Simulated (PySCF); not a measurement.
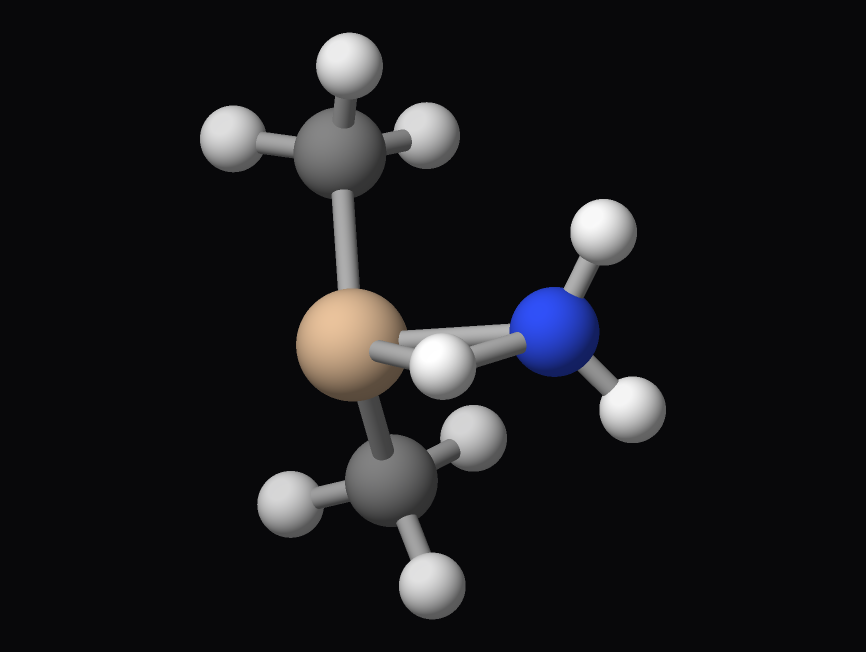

Simulated data, not a measurement (program: PySCF).

A ball-and-stick model of a molecule. Every bond is drawn as one stick, whatever its order. Colours: silicon light orange, nitrogen blue, hydrogen white, carbon grey.

Geometry: start.

Q: Give the formula.

A: C2H9NSi, 13 atoms: 2 carbon, 9 hydrogen, 1 nitrogen and 1 silicon.

Q: How many bonds of each kind are drawn?

A: 6 C–H, 3 N–H, 2 C–Si, 1 N–Si, 1 Si–H. Sticks follow a distance rule.

Timing: the PBE0-D4/def2-SVP run behind this (13 atoms in its input) took 2.9 min (wall time) on 4 threads of Arm Neoverse V2. The host was shared with other jobs, which can slow a run.
